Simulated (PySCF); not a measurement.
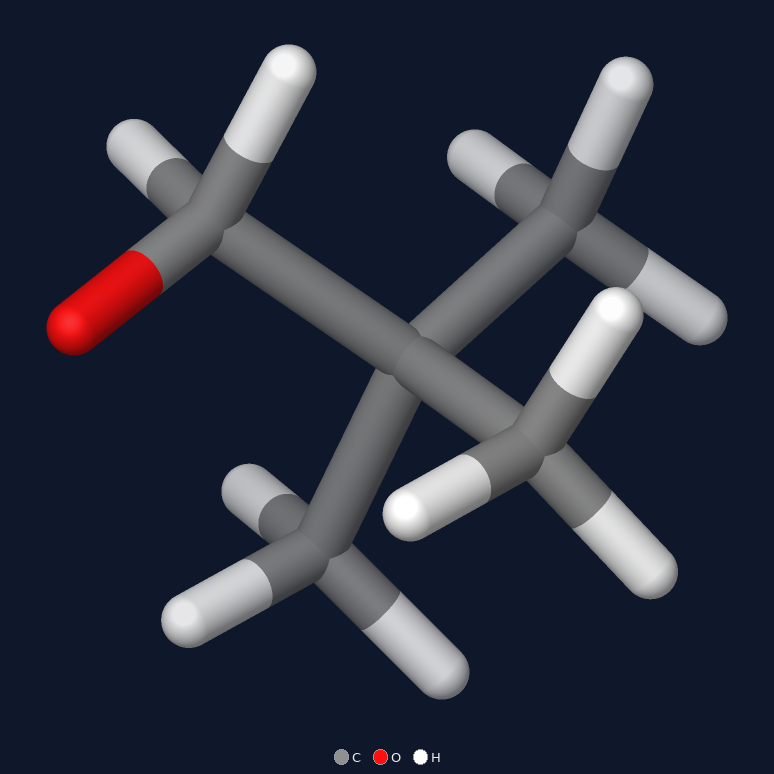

The species has charge −1 and is a spin singlet. Computed geometry: GFN2-xTB optimisation. No frequency run is at hand to confirm it as a minimum. Method: PBE0/def2-SVPD, gas phase (PySCF 2.14.0).

What does the calculation give?

The species is C5H11O(-) (`CC(C)(C)C[O-]`).
- mean static polarisability: 83.7 bohr³

The TDDFT PBE0/def2-SVPD run behind this (17 atoms in its input) took 51 s of wall time on one thread of Arm Neoverse N1, with a peak memory of 0.82 GiB. The host was shared with other jobs, which can slow a run.
